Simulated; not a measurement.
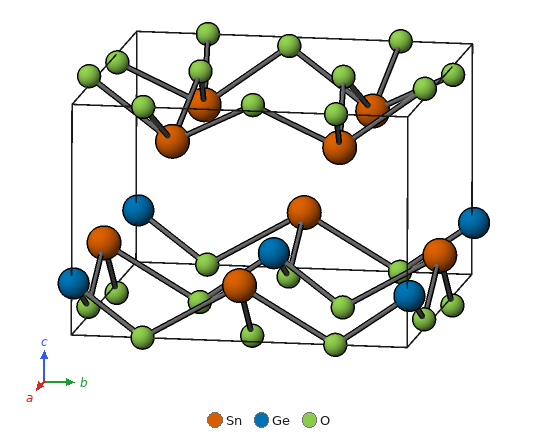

Shown here is a ball-and-stick view of the crystal, taken slightly off an axis. The edges of the conventional unit cell are marked. Cell: a = 7.88 Å, b = 7.45 Å, c = 5.13 Å, α = 90.00°, β = 90.99°, γ = 90.00°.

It goes back to a structure type filled with these elements by a generator (whether the compound takes this form wasn't checked). Earlier steps of the study may have refined or changed the cell and positions. A calculation with the program used it as input.

Describe the arrangement of the atoms.

Answer. The stoichiometry is Sn$_{3}$GeO$_{4}$. The space group is Cm (No. 8); the lattice is base-centred monoclinic. It has 16 atoms to the cell (6 Sn, 2 Ge, 8 O). The Sn atoms are each bonded to four O at about 2.1 to 2.5 Å. About every Ge there are three O in a trigonal pyramidal arrangement at about 1.9 to 2.0 Å. O takes three kinds of site: 2a with three Sn in a trigonal planar arrangement at about 2.1 Å; 2a with three Sn and one Ge in a distorted tetrahedral arrangement (about 2.2 to 2.3 Å to Sn, 2.0 Å to Ge); 4b with three Sn and one Ge in a distorted tetrahedral arrangement (about 2.3 to 2.5 Å to Sn, 1.9 Å to Ge). The bonds build Sn3GeO4 layers parallel to (001).

Electronic-structure method: DFT PBE, scalar-relativistic, plane waves, PAW. Parameters: a cutoff energy of 420 eV, k-points about 0.15 Å⁻¹ apart, Gaussian smearing of 0.02 eV, no spin polarisation.

What is the band gap, if any?

Answer. A semiconductor at this level, with a gap of 0.56 eV, direct.

Predict the Bader charges.

Answer. Sn +1.28 e; Ge +1.20 e; O -1.26 e.

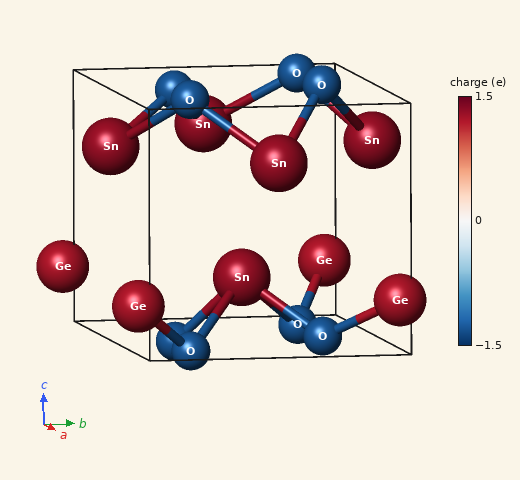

The atoms coloured by those charges. The run's cell of 8 atoms is drawn, so axes and origin can differ from the first picture.

Has the structure come to rest?

Answer. Yes. The largest force is 0.01 eV/Å. The pressure is 0.0 GPa, close to zero.

Cost: the PBE single point behind this (8 atoms in its input) needed 13 min of wall time on one thread of Arm Neoverse V2, with a peak memory of 2.2 GiB. Command: `dft run input.yaml --threads 1 --pin off --max-ram 2560MiB --backend cpu --events-out ev --progress --plain --runs-dir out`. The host was shared, so the time is rough. The program was a development build.
